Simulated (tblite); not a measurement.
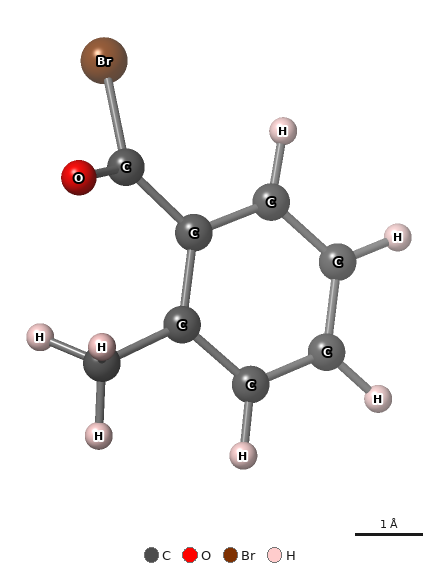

Starting structure of C₈H₇BrO. Style: ball-and-stick. Shown at a tilt.

Computed with tblite, GFN2-xTB geometry optimisation, gas phase.

```xyz
17

C    -1.6289   -1.3660    0.3828
C    -0.3519   -0.6119    0.1683
C     0.8732   -1.3066    0.3778
C     2.0887   -0.6536    0.1880
C     2.1245    0.6775   -0.1647
C     0.9299    1.3810   -0.3658
C    -0.3053    0.7478   -0.1968
C    -1.5521    1.5292   -0.3807
O    -2.5830    1.3160    0.2397
Br   -1.6476    2.9259   -1.6820
H    -1.4671   -2.4431    0.4702
H    -2.1309   -1.0329    1.3054
H    -2.3131   -1.2197   -0.4599
H     0.8637   -2.3521    0.6657
H     3.0130   -1.2000    0.3534
H     3.0788    1.1824   -0.2902
H     1.0012    2.4382   -0.6212
```

> Where does the relaxation end?

The atom that moves furthest after the best rigid fit is Br10 (0.42 Å). Largest moves by element: Br 0.42 Å, O 0.35 Å, H 0.14 Å, C 0.10 Å. Among the contacts that change: C8–Br10 1.911 → 1.999 Å, C8–O9 1.222 → 1.185 Å, C2–C3 1.424 → 1.389 Å, C7–C8 1.483 → 1.455 Å. Bond angles that change, for instance: C7–C8–O9 123.7° → 129.8°, C7–C8–Br10 120.8° → 114.7°, C6–C7–C8 119.3° → 122.0°. The energy falls by 0.211 eV in 76 geometry steps. The run took 0.59 s on 1 thread of Arm Neoverse V2, with other jobs on the host.

Step by step:

| step | E − E(0), eV |
| --- | --- |
| 0 | 0.0000 |
| 1 | -0.0561 |
| 2 | -0.1255 |
| 3 | -0.1468 |
| 4 | -0.1661 |
| 5 | -0.1740 |
| 6 | -0.1826 |
| 7 | -0.1898 |
| 8 | -0.1937 |
| 9 | -0.1956 |
| 10 | -0.1971 |
| 13 | -0.1994 |
| 17 | -0.2018 |
| 20 | -0.2024 |
| 24 | -0.2030 |
| 27 | -0.2040 |
| 31 | -0.2065 |
| 34 | -0.2078 |
| 38 | -0.2082 |
| 41 | -0.2085 |
| 45 | -0.2090 |
| 48 | -0.2092 |
| 52 | -0.2094 |
| 55 | -0.2096 |
| 59 | -0.2098 |
| 62 | -0.2100 |
| 66 | -0.2101 |
| 69 | -0.2103 |
| 73 | -0.2105 |
| 76 | -0.2106 |

The structure at the end:

```xyz
17

C    -1.6224   -1.3633    0.4212
C    -0.3469   -0.6231    0.1937
C     0.8620   -1.2845    0.3702
C     2.0750   -0.6477    0.1861
C     2.1051    0.6849   -0.1938
C     0.9219    1.3640   -0.3914
C    -0.3100    0.7314   -0.2037
C    -1.5720    1.4330   -0.3841
O    -2.6643    1.1294   -0.0390
Br   -1.4350    3.1487   -1.4000
H    -1.4223   -2.4164    0.6024
H    -2.1503   -0.9527    1.2813
H    -2.2902   -1.2715   -0.4338
H     0.8466   -2.3240    0.6631
H     2.9960   -1.1894    0.3399
H     3.0466    1.1915   -0.3373
H     0.9533    2.4015   -0.6847
```

After the run, drawn alike:

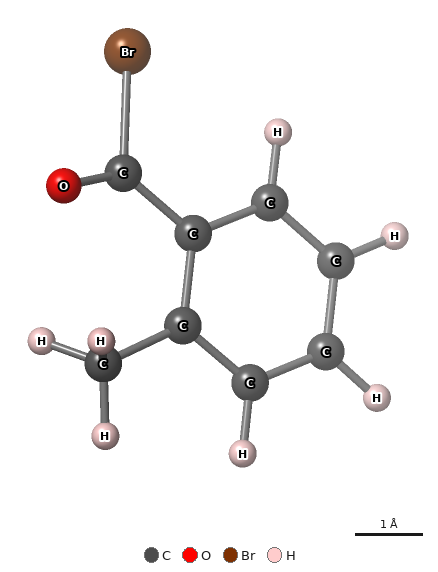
